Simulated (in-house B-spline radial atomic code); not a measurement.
Am²¹⁺ (Z = 95, 74 electrons) in the configuration [Xe] 4f14 5d6 (high spin). Level of theory: scalar-relativistic (spin-free one-electron X2C) BLYP, spin-polarised, spherical fractional occupations, Fermi nucleus, basis-set limit. Computed with an in-house B-spline radial code. Radial functions and radii carry no picture-change correction.

Wanted: the radial probability densities P² of 5p up and 5d up.

5p up: outer maximum at 0.648 bohr, ⟨r⟩ = 0.670 bohr, 3 nodes, eigenvalue −670.2 eV; 5d up: outer maximum at 0.712 bohr, ⟨r⟩ = 0.744 bohr, 2 nodes, eigenvalue −534.9 eV.

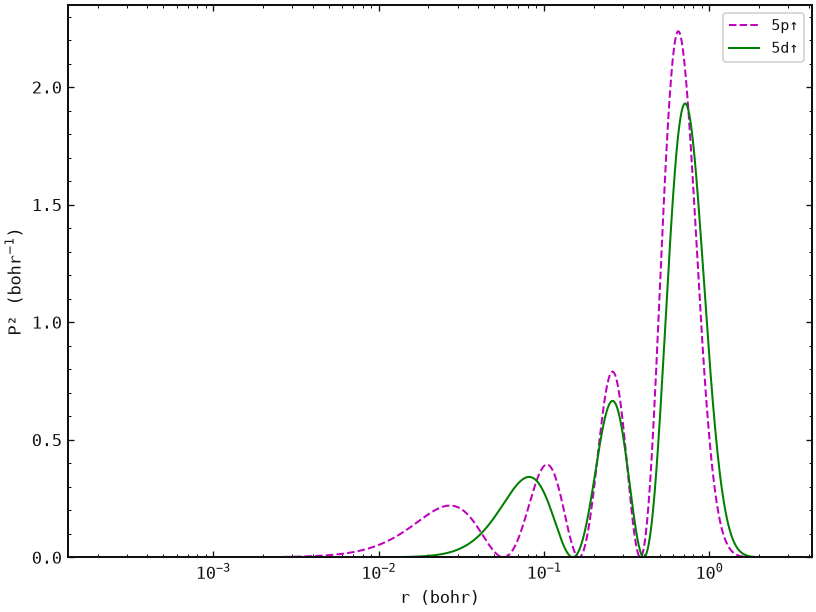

Time and hardware: the calculation behind this took 0.38 s on one thread (processor not recorded).
